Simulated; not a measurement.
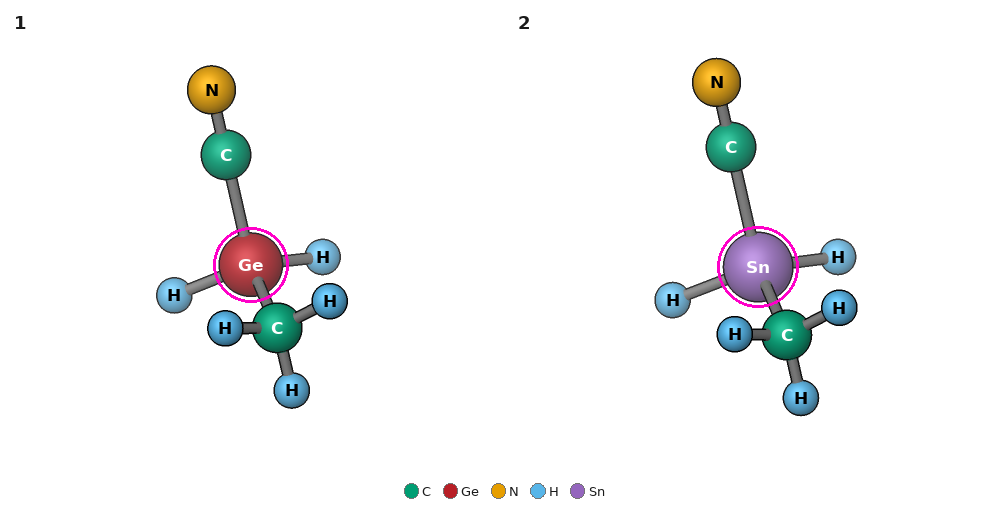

2 molecules with one skeleton, seen from the same side and at one scale; the atom that differs is circled. Each species is neutral and a spin singlet. Computed geometries: PBE0-D4/def2-TZVP optimisations, one conformation each. Properties computed with an electronic-structure code. Elements past Kr carry core potentials.

One atom differs, called X below: Ge in panel 1, Sn in panel 2. Their formulas are C2H5GeN (`[CH3][GeH2][C]#N`), C2H5NSn (`[CH3][SnH2][C]#N`).

Question: In which is the HOMO–LUMO gap larger (ωB97M-V/def2-QZVPP)?

Answer: In panel 1 (X = Ge).

Question: In which is the harmonic zero-point energy higher (PBE0-D4/def2-TZVP)?

Answer: In panel 1 (X = Ge).

Give the values. With PBE0-D4/def2-TZVP: mean length of X–C (Å), mean length of X–H (Å), angle C–X–C (°), dipole moment (D), harmonic zero-point energy (kJ/mol). With ωB97M-V/def2-QZVPP: HOMO energy (Kohn–Sham orbital) (eV), HOMO–LUMO gap (eV).

```tsv
quantity	1 (Ge)	2 (Sn)	2 − 1
mean length of X–C (Å)	1.937	2.124	+0.187
mean length of X–H (Å)	1.532	1.701	+0.169
angle C–X–C (°)	107.6	106.0	−1.6
dipole moment (D)	4.32	4.72	+0.40
harmonic zero-point energy (kJ/mol)	159.5	151.4	−8.1
HOMO energy (Kohn–Sham orbital) (eV)	−11.59	−11.22	+0.37
HOMO–LUMO gap (eV)	12.74	11.94	−0.80
```

Wall-clock times with 9 atoms in the input: PBE0-D4/def2-TZVP relaxation (2 runs), 21 to 23 s each; wB97M-V/def2-QZVPP single point (2 runs), 19 to 36 s each; PBE0-D4/def2-TZVP vibrational analysis (2 runs), 2.3 to 4.5 min each. They ran on 2 threads (processor not recorded). This isn't a like-for-like benchmark. The program was a development build.
